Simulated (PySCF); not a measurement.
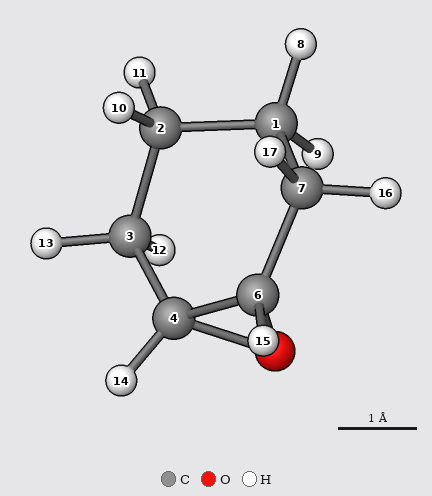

*The structure (ball-and-stick view, seen at a tilt; atoms are numbered from 1 in the order of the input).*

# Spin–spin coupling calculation of C6H10O

System: C6H10O.
Method: CAM-B3LYP/STO-3G indirect spin-spin coupling, non-relativistic, gas phase (PySCF 2.14.0).

The geometry comes from this level: GFN2-xTB. It belongs to a series of runs on one base structure; here: CAM-B3LYP/STO-3G; aux def2-qzvpp-jkfit; conv 1e-11. Figures and captions count atoms from 1; the log counts them from 0 in places.

What the program printed
```
final grid: 132176 points
cycle   1  E = -305.7357865941  dE =  1.495e+00  |g| = 4.964e-01  |ddm| = 5.199e+00
cycle   2  E = -305.7488026813  dE = -1.302e-02  |g| = 5.153e-01  |ddm| = 1.325e+00
cycle   3  E = -305.8242940464  dE = -7.549e-02  |g| = 2.116e-02  |ddm| = 6.299e-01
cycle   4  E = -305.8244641570  dE = -1.701e-04  |g| = 1.010e-02  |ddm| = 4.866e-02
cycle   5  E = -305.8244974365  dE = -3.328e-05  |g| = 1.039e-03  |ddm| = 1.563e-02
cycle   6  E = -305.8244978641  dE = -4.276e-07  |g| = 2.434e-04  |ddm| = 1.908e-03
cycle   7  E = -305.8244978929  dE = -2.875e-08  |g| = 6.436e-05  |ddm| = 5.879e-04
cycle   8  E = -305.8244978946  dE = -1.671e-09  |g| = 2.185e-05  |ddm| = 1.400e-04
cycle   9  E = -305.8244978947  dE = -1.601e-10  |g| = 3.001e-06  |ddm| = 3.401e-05
cycle  10  E = -305.8244978947  dE = -1.023e-12  |g| = 1.168e-06  |ddm| = 5.768e-06
converged SCF energy = -305.8244978947

Indirect spin-spin couplings (Hz)
  i      j    bonds     total        FC       PSO       DSO        SD
  0 C    1 C    1     26.380    26.792    -0.650     0.237         -
  0 C    2 C    2     -1.643    -1.647    -0.036     0.041         -
  0 C    3 C    3      1.636     1.611    -0.010     0.035         -
  0 C    4 O    3     -0.032    -0.026     0.007    -0.013         -
  0 C    5 C    2     -2.049    -2.087    -0.015     0.053         -
  0 C    6 C    1     26.122    26.488    -0.609     0.242         -
  0 C    7 H    1    108.468   107.673    -0.205     1.001         -
  0 C    8 H    1    107.743   106.881    -0.230     1.092         -
  0 C    9 H    2     -4.208    -4.140    -0.031    -0.037         -
  0 C   10 H    2     -3.777    -3.675    -0.017    -0.085         -
  0 C   11 H    3      0.959     0.925    -0.019     0.053         -
  0 C   12 H    3      4.106     4.427     0.079    -0.401         -
  0 C   13 H    4     -0.467    -0.154     0.080    -0.393         -
  0 C   14 H    3      2.866     3.198     0.082    -0.414         -
  0 C   15 H    2     -3.726    -3.646    -0.014    -0.065         -
  0 C   16 H    2     -4.307    -4.230    -0.023    -0.054         -
  1 C    2 C    1     25.950    26.296    -0.585     0.239         -
  1 C    3 C    2     -2.091    -2.127    -0.019     0.055         -
  1 C    4 O    3      0.076     0.061     0.001     0.014         -
  1 C    5 C    3      2.209     2.234    -0.065     0.040         -
  1 C    6 C    2     -1.590    -1.599    -0.031     0.040         -
  1 C    7 H    2     -3.817    -3.709    -0.017    -0.091         -
  1 C    8 H    2     -4.234    -4.179    -0.031    -0.024         -
  1 C    9 H    1    107.645   106.814    -0.222     1.053         -
  1 C   10 H    1    107.945   107.165    -0.210     0.990         -
  1 C   11 H    2     -4.455    -4.397    -0.022    -0.036         -
  1 C   12 H    2     -3.888    -3.798    -0.009    -0.080         -
  1 C   13 H    3      1.761     2.029     0.059    -0.327         -
  1 C   14 H    4     -0.249     0.016     0.049    -0.314         -
  1 C   15 H    3      3.220     3.537     0.085    -0.402         -
  1 C   16 H    3      0.694     0.653    -0.016     0.057         -
  2 C    3 C    1     31.201    31.622    -0.715     0.295         -
  2 C    4 O    2     -1.035    -0.976    -0.053    -0.006         -
  2 C    5 C    2     -1.141    -1.144    -0.006     0.009         -
  2 C    6 C    3      0.300     0.319    -0.024     0.004         -
  2 C    7 H    3      3.657     3.966     0.084    -0.393         -
  2 C    8 H    3      1.505     1.363    -0.041     0.182         -
  2 C    9 H    2     -4.255    -4.200    -0.023    -0.032         -
  2 C   10 H    2     -3.844    -3.778    -0.001    -0.065         -
  2 C   11 H    1    106.873   105.982    -0.186     1.077         -
  2 C   12 H    1    107.414   106.588    -0.187     1.013         -
  2 C   13 H    2      1.170     1.371    -0.085    -0.116         -
  2 C   14 H    3     -0.395    -0.037     0.069    -0.427         -
  2 C   15 H    4     -0.736    -0.460     0.064    -0.340         -
  2 C   16 H    4     -0.236    -0.087     0.025    -0.175         -
  3 C    4 O    1     16.251    15.484     0.943    -0.176         -
  3 C    5 C    1     21.279    21.411    -0.451     0.319         -
  3 C    6 C    2     -1.128    -1.124    -0.013     0.010         -
  3 C    7 H    4     -0.512    -0.235     0.085    -0.362         -
  3 C    9 H    3      0.643     0.551    -0.013     0.105         -
  3 C   10 H    3      4.186     4.432     0.100    -0.346         -
  3 C   11 H    2     -6.115    -6.203    -0.016     0.104         -
  3 C   12 H    2     -3.318    -3.354    -0.041     0.077         -
  3 C   13 H    1    132.630   131.670    -0.395     1.355         -
  3 C   14 H    2     -2.752    -2.605     0.033    -0.179         -
  3 C   15 H    3      3.283     3.635     0.066    -0.418         -
  3 C   16 H    3      0.258     0.405     0.011    -0.158         -
  4 O    5 C    1     16.655    15.778     1.054    -0.177         -
  4 O    6 C    2     -0.870    -0.888     0.022    -0.004         -
  4 O   11 H    3      0.548     0.664    -0.021    -0.095         -
  4 O   12 H    3     -0.130    -0.313    -0.038     0.222         -
  4 O   13 H    2     -3.048    -2.734    -0.418     0.105         -
  4 O   14 H    2     -2.975    -2.700    -0.384     0.109         -
  4 O   15 H    3      0.346     0.408    -0.078     0.016         -
  4 O   16 H    3      0.318     0.067     0.003     0.248         -
  5 C    6 C    1     30.877    31.437    -0.856     0.296         -
  5 C    7 H    3      3.897     4.150     0.103    -0.356         -
  5 C    8 H    3      0.804     0.753    -0.006     0.057         -
  5 C   10 H    4     -0.426    -0.146     0.072    -0.351         -
  5 C   11 H    3      2.195     2.442     0.048    -0.294         -
  5 C   12 H    3      0.086     0.374     0.048    -0.336         -
  5 C   13 H    2     -2.719    -2.576     0.031    -0.174         -
  5 C   14 H    1    131.602   130.623    -0.382     1.360         -
  5 C   15 H    2     -5.215    -5.261    -0.031     0.077         -
  5 C   16 H    2     -3.935    -4.030    -0.024     0.119         -
  6 C    7 H    2     -3.814    -3.748    -0.003    -0.063         -
  6 C    8 H    2     -4.126    -4.094    -0.024    -0.007         -
  6 C    9 H    3      1.549     1.407    -0.030     0.172         -
  6 C   10 H    3      3.768     4.077     0.084    -0.393         -
  6 C   11 H    4     -0.365    -0.190     0.035    -0.210         -
  6 C   12 H    4     -0.464    -0.202     0.055    -0.317         -
  6 C   13 H    3     -0.346     0.019     0.059    -0.424         -
  6 C   14 H    2      1.281     1.463    -0.078    -0.105         -
  6 C   15 H    1    107.937   107.068    -0.166     1.035         -
  6 C   16 H    1    106.989   106.115    -0.179     1.053         -
  7 H    8 H    2    -13.509   -12.040     0.404    -1.873         -
  7 H    9 H    3      0.872     1.317     0.025    -0.471         -
  7 H   10 H    3      2.918     3.068    -0.079    -0.071         -
  7 H   11 H    4     -1.450    -0.423     0.273    -1.300         -
  7 H   12 H    4     -0.291     1.029     0.394    -1.715         -
  7 H   13 H    5     -1.365     0.022     0.391    -1.778         -
  7 H   14 H    4     -0.425     0.884     0.391    -1.701         -
  7 H   15 H    3      1.118     1.508     0.025    -0.414         -
  7 H   16 H    3      3.083     3.194    -0.076    -0.036         -
  8 H    9 H    3      9.311    11.380     0.533    -2.602         -
  8 H   10 H    3      0.918     1.327     0.015    -0.424         -
  8 H   11 H    4      1.055    -0.167    -0.436     1.659         -
  8 H   12 H    4     -1.664    -0.444     0.336    -1.557         -
  8 H   13 H    5     -1.249     0.034     0.334    -1.617         -
  8 H   14 H    4     -1.795    -0.427     0.354    -1.722         -
  8 H   15 H    3      2.761     2.754    -0.116     0.124         -
  8 H   16 H    3      8.952    11.007     0.526    -2.580         -
  9 H   10 H    2    -13.536   -12.030     0.419    -1.924         -
  9 H   11 H    3      8.946    10.974     0.530    -2.558         -
  9 H   12 H    3      3.288     3.308    -0.111     0.092         -
  9 H   13 H    4     -0.822    -0.256     0.113    -0.678         -
  9 H   14 H    5     -0.400     0.132     0.114    -0.646         -
  9 H   15 H    4     -1.611    -0.427     0.343    -1.527         -
  9 H   16 H    4      1.033    -0.174    -0.426     1.633         -
 10 H   11 H    3      3.627     3.618    -0.108     0.118         -
 10 H   12 H    3      0.738     1.207     0.047    -0.517         -
 10 H   13 H    4     -0.510     0.787     0.383    -1.680         -
 10 H   14 H    5     -1.321     0.039     0.380    -1.740         -
 10 H   15 H    4     -0.629     0.684     0.396    -1.709         -
 10 H   16 H    4     -1.474    -0.430     0.277    -1.322         -
 11 H   12 H    2    -14.418   -12.981     0.445    -1.882         -
 11 H   13 H    3      0.103     1.265     0.285    -1.446         -
 11 H   14 H    4     -1.311     0.287     0.415    -2.012         -
 11 H   15 H    5     -0.535     0.387     0.232    -1.154         -
 11 H   16 H    5     -1.170     0.043     0.354    -1.568         -
 12 H   13 H    3      3.988     3.663    -0.198     0.523         -
 12 H   14 H    4     -1.373    -0.207     0.279    -1.445         -
 12 H   15 H    5     -1.067     0.275     0.379    -1.721         -
 12 H   16 H    5     -0.700     0.079     0.196    -0.975         -
 13 H   14 H    3      0.656     0.778    -0.115    -0.007         -
 13 H   15 H    4     -1.388     0.137     0.396    -1.922         -
 13 H   16 H    4     -1.035    -0.064     0.205    -1.176         -
 14 H   15 H    3      0.313     0.735     0.064    -0.486         -
 14 H   16 H    3      1.271     1.276    -0.076     0.070         -
 15 H   16 H    2    -14.046   -12.594     0.460    -1.912         -
```

This output came from the following input.

Input file
```
{"job": {"kind": "j", "xc": "CAM-B3LYP", "basis": "STO-3G", "scf": {"aux": "def2-qzvpp-jkfit", "conv": 1e-11}}, "charge": 0, "multiplicity": 1}
C     -0.756793    -1.133825    -0.218985
C      0.645225    -1.176408     0.380923
C      1.503268    -0.058940    -0.212596
C      0.787576     1.277571    -0.180800
O     -0.096623     1.564500    -1.232405
C     -0.660904     1.361176     0.031600
C     -1.490066     0.117826     0.258275
H     -1.323767    -2.019822     0.071490
H     -0.682948    -1.116212    -1.307726
H      0.578347    -1.051955     1.464533
H      1.116304    -2.140073     0.179906
H      1.735731    -0.294068    -1.253800
H      2.444247     0.024866     0.332876
H      1.395286     2.127806     0.123003
H     -1.061267     2.264182     0.491772
H     -2.442275     0.221715    -0.266619
H     -1.698340     0.043690     1.328644
```

The first line tells a small driver script what to run in PySCF; the rest is the geometry in Å.

Launched with:
```bash
OMP_NUM_THREADS=1 python <driver script> task.json out
```

Key numbers

```tsv
quantity	value
outcome	converged
total energy	−305.824498 hartree
HOMO	−5.78 eV
LUMO	8.27 eV
dipole moment	1.34 D
hardware	1 CPU thread, shared host
wall time	6 s
peak memory	0.49 GiB
```

Remarks

Settings noted for this run: CAM-B3LYP/STO-3G; aux def2-qzvpp-jkfit; conv 1e-11.

Hardware used: one thread of Intel Xeon Platinum 8488C. The machine was shared with other jobs.
